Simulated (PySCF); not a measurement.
## Electronic structure of C7H13Al (SMILES C=[CH][AlH][CH]1CCCC1) in real space

```yaml
atoms:
  - { symbol: C, position_ang: [4.3899, -0.0868, 0.1901] }
  - { symbol: C, position_ang: [3.1671, -0.1291, 0.7465] }
  - { symbol: Al, position_ang: [1.5665, 0.1223, -0.3368] }
  - { symbol: C, position_ang: [-0.2697, 0.0524, 0.3647] }
  - { symbol: C, position_ang: [-1.0865, -1.1386, -0.1686] }
  - { symbol: C, position_ang: [-2.5399, -0.7972, 0.1950] }
  - { symbol: C, position_ang: [-2.6149, 0.7446, 0.2019] }
  - { symbol: C, position_ang: [-1.1698, 1.2380, -0.0217] }
  - { symbol: H, position_ang: [4.5310, 0.0879, -0.8847] }
  - { symbol: H, position_ang: [5.3153, -0.2227, 0.7667] }
  - { symbol: H, position_ang: [3.1302, -0.3102, 1.8308] }
  - { symbol: H, position_ang: [1.7942, 0.3719, -1.8997] }
  - { symbol: H, position_ang: [-0.2407, -0.0220, 1.4693] }
  - { symbol: H, position_ang: [-0.7666, -2.1105, 0.2409] }
  - { symbol: H, position_ang: [-0.9857, -1.2066, -1.2679] }
  - { symbol: H, position_ang: [-3.2616, -1.2553, -0.4988] }
  - { symbol: H, position_ang: [-2.7698, -1.1947, 1.1962] }
  - { symbol: H, position_ang: [-3.2962, 1.1313, -0.5714] }
  - { symbol: H, position_ang: [-3.0010, 1.1085, 1.1665] }
  - { symbol: H, position_ang: [-0.9456, 2.1540, 0.5477] }
  - { symbol: H, position_ang: [-1.0267, 1.4886, -1.0883] }
```

Geometry: PBE0-D3(BJ)/def2-SVP.

Method: CAM-B3LYP/def2-SVPD, SCF density, gas phase in PySCF 2.14.0.

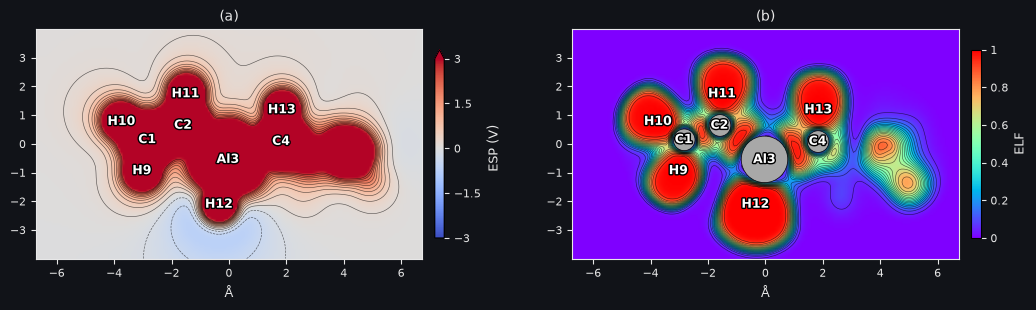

Figure 1. (a) molecular electrostatic potential; (b) ELF on the plane of atoms C2, Al3 and H12. Grey discs cover the atomic cores in the ELF map.

Q: Describe what can be read from this map.

A:
- The plane passes through C, Al and H nuclei.
- C–C (1.34 Å): the ELF peaks at about 0.95 between the atoms (a multiple bond).
- C–Al (1.95 Å): the ELF peaks at about 1 between the atoms: a shared but strongly polarised pair.
- C–H (1.10 Å): the ELF climbs to about 1 towards the hydrogen, as it does in any bond to H (a covalent bond by its length).
- Al–H (1.60 Å): the ELF climbs to about 1 towards the hydrogen.
- In this plane, outside the dense part of the molecule, the potential is most negative (−0.7 V) near H12.

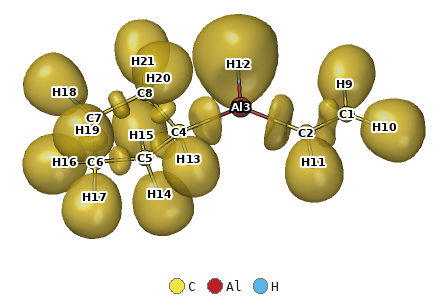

Figure 2. Isosurface of the electron localisation function at 0.85 (yellow), seen at a tilt. Core shells and regions of very low density are left out.

Q: Identify the bonds, lone pairs and shells in this picture.

A: At this value the surface marks out two regions between bonded Al–C atoms (shared pairs), six regions between bonded C–C atoms (shared pairs) and 13 regions around hydrogen nuclei.

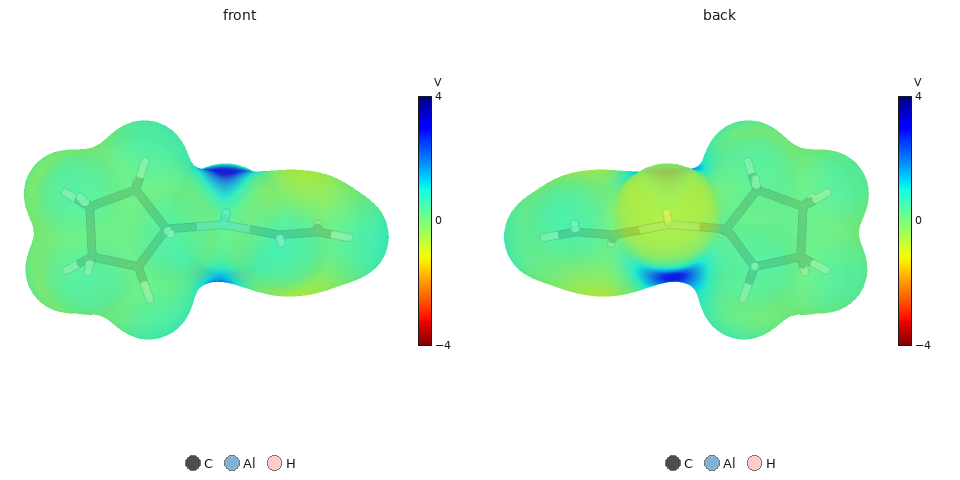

Figure 3. The molecular electrostatic potential painted on the density surface at 0.002 e/bohr³, seen from the front and from behind; red is negative and blue positive.

Q: Which sites attract a positive test charge, and which a negative one?

A: A positive charge is drawn to the negative regions and a negative charge to the positive ones. The most negative region (about −0.7 V) lies over H12, the most positive (about +3.1 V) over Al3.

The TDDFT CAM-B3LYP/def2-SVPD run behind this (21 atoms in its input) took 4.2 min of wall time on one thread of AMD EPYC 9R45, with a peak memory of 1.3 GiB. The host was shared, so the time is rough.
